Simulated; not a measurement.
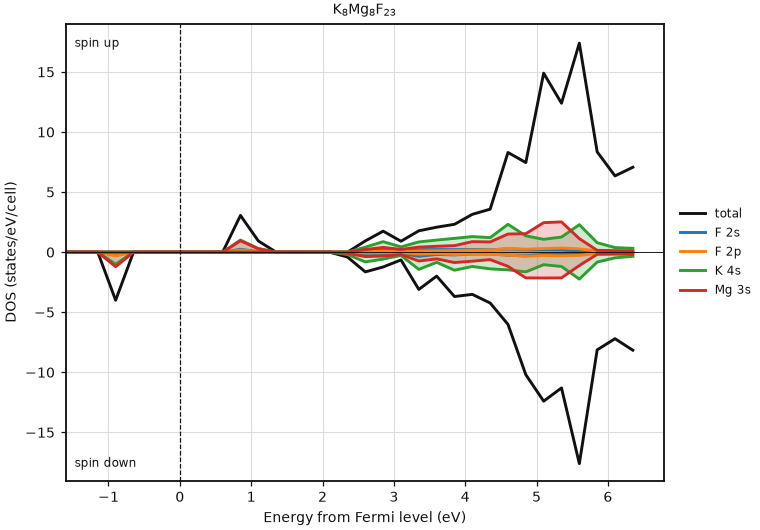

Density of states. Energies are counted from the Fermi level. The partial curves are projected on Löwdin-orthogonalised atomic shells; they sum to less than the total at higher energies, where shells without a projector contribute. Spin-down states are drawn negative.

Calculation on K$_{8}$Mg$_{8}$F$_{23}$ (defect cell), 39 atoms in the cell; a = 7.98 Å, b = 7.98 Å, c = 7.98 Å, α = 90.00°, β = 90.00°, γ = 90.00°.

Computed with an electronic-structure code: DFT with r2SCAN, PAW plane waves, spin-polarised, 3×3×3 k mesh, 500 eV cutoff, Fermi-Dirac smearing of 0.1 eV.

> Is the cell magnetic? Give the net moment.

The two spin channels differ: the cell has a net moment of 1.0 μB, with spin down in the majority.

The run behind this (39 atoms in its input) needed 74 s of wall time on 4 threads (processor not recorded). The program was a development build.
